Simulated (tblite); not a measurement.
# Frequency calculation, with input and output: C5H12FO3Si (charge −1)

System: C5H12FO3Si, charge −1, SMILES C=C[Si-](F)(OC)(OC)OC.
Method: GFN2-xTB harmonic vibrations, gas phase (tblite 0.8.0).

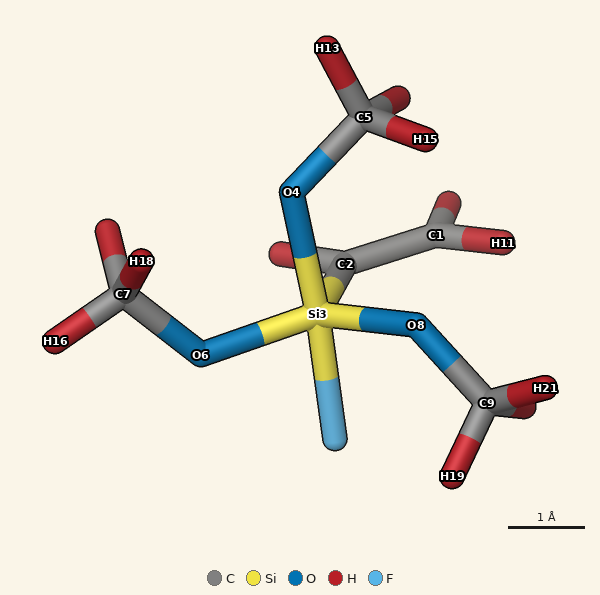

Figure 1. The input geometry (stick view, seen at a tilt; atoms are numbered from 1 in the order of the input).

### The input
```
{"job": {"kind": "ir", "xc": "GFN2-xTB", "basis": "xTB"}, "charge": -1, "multiplicity": 1}
C      0.645182     0.135184     2.540248
C      0.139751    -0.731736     1.682524
Si    -0.622714    -0.284633    -0.019068
O      0.910264    -0.445790    -0.859776
C      1.983674     0.392332    -0.653003
O     -1.318231    -1.490565    -0.932315
C     -0.644809    -2.282858    -1.836456
O     -0.687210     1.338253    -0.429515
C     -1.610225     2.237417     0.069457
H      1.113845    -0.148193     3.479635
H      0.607063     1.197205     2.350035
H      0.210534    -1.784938     1.936316
H      2.820259     0.057247    -1.282219
H      2.308636     0.378728     0.398756
H      1.738308     1.429531    -0.912531
H     -1.353935    -3.016277    -2.242177
H      0.185095    -2.814171    -1.358556
H     -0.227665    -1.692642    -2.657866
H     -2.629763     1.968404    -0.220515
H     -1.575205     2.272563     1.163394
H     -1.372973     3.232727    -0.327945
F     -2.209426    -0.209200     0.738025
```

The first line tells a small driver script what to run in tblite; the rest is the geometry in Å.

Machine: 1 CPU thread, shared host.

Run as:
```bash
OMP_NUM_THREADS=1 python <driver script> task.json out
```

### Log
```
mode    cm-1     km/mol
  1      60.9      4.18
  2      67.6      1.64
  3      78.4      0.09
  4      95.0      1.12
  5     107.8      2.85
  6     113.7      0.24
  7     130.7      1.70
  8     146.3      1.32
  9     171.3      1.06
 10     175.1      2.74
 11     194.7      1.87
 12     226.4      0.27
 13     249.4      2.11
 14     282.1      4.35
 15     334.5     32.16
 16     349.8     44.71
 17     386.8     32.77
 18     425.8     10.89
 19     437.6     14.58
 20     542.6     16.70
 21     572.1     26.77
 22     585.2    454.58
 23     712.8    249.79
 24     757.3    309.85
 25     890.5     14.22
 26    1006.8     12.63
 27    1048.5      6.61
 28    1104.9    156.77
 29    1126.8    281.89
 30    1146.7     71.30
 31    1149.5      5.13
 32    1150.2      6.18
 33    1151.2     30.62
 34    1167.5      6.63
 35    1171.1     14.23
 36    1172.7     14.68
 37    1280.5      7.86
 38    1410.9      5.02
 39    1416.5      4.80
 40    1418.9      6.92
 41    1439.7      7.41
 42    1482.1      1.05
 43    1488.9      1.00
 44    1490.5      2.54
 45    1510.3      0.31
 46    1514.1      0.76
 47    1516.4      0.42
 48    1686.5     10.16
 49    2826.6     86.47
 50    2856.5    123.84
 51    2875.3    145.72
 52    2880.7    110.25
 53    2892.9     80.75
 54    2894.5     83.74
 55    2904.6     71.13
 56    2927.2     92.54
 57    2937.1     68.75
 58    2952.9    177.78
 59    3002.1    139.77
 60    3069.9     84.33
ZPE 437.627  H(298)-E 478.667  G(298)-E 333.193 kJ/mol  S 487.92 J/(mol K)
```

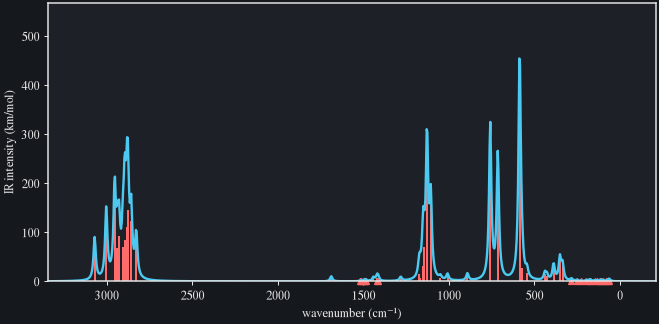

Figure 2. Harmonic infrared spectrum, unscaled: sticks (degenerate modes added up, dark ones marked on the axis) with a Lorentzian envelope of 16 cm⁻¹ full width, scaled to the tallest stick. 60 modes from 61 to 3070 cm⁻¹, none imaginary. The strongest line is at 585 cm⁻¹ (455 km/mol).

### Results in brief

```json
{"quantity": "outcome", "value": "converged"}
{"quantity": "total energy", "value": "−974.0778 eV"}
{"quantity": "zero-point energy", "value": "104.5950 kcal/mol"}
{"quantity": "wall time", "value": "1.2 s"}
{"quantity": "peak memory", "value": "0.79 GiB"}
```

Hardware: one thread of Intel Xeon Platinum 8488C. The machine was shared with other jobs.
